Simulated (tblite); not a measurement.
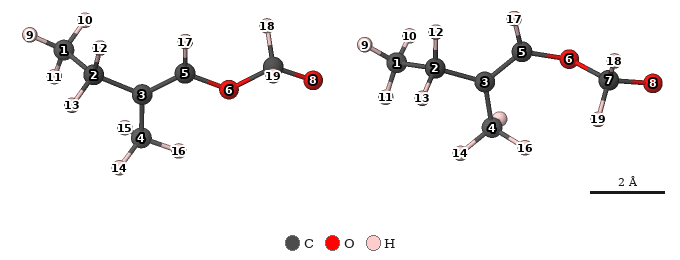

Two geometries of C$_{6}$H$_{11}$O$_{2}$ (multiplicity 2), drawn at one scale. One is the start of a relaxation, the other its converged end. The picture is a ball-and-stick view, seen at a tilt.

The calculation used tblite, GFN2-xTB geometry optimisation, gas phase. 

**Which geometry has the lower energy?**

The left one is the relaxed one. H19 moves most after the best rigid fit: 1.51 Å. Largest moves by element: H 1.51 Å, O 0.86 Å, C 0.62 Å. Among the contacts that change: C7–O8 1.396 → 1.271 Å, C5–O6 1.376 → 1.339 Å, C1–H10 1.120 → 1.087 Å, O6–C7 1.406 → 1.438 Å. Among the angles between lasting bonds that change: C5–O6–C7 126.1° → 119.1°, O8–C7–H19 106.9° → 112.3°, C2–C1–H9 105.5° → 110.0°. Among other motions, groups turn about C5–O6 by about 80°, C3–C4 by about 40°. The energy falls by 0.858 eV in 140 geometry steps. The run took 0.79 s on 1 thread of Arm Neoverse V2, with other jobs on the host.
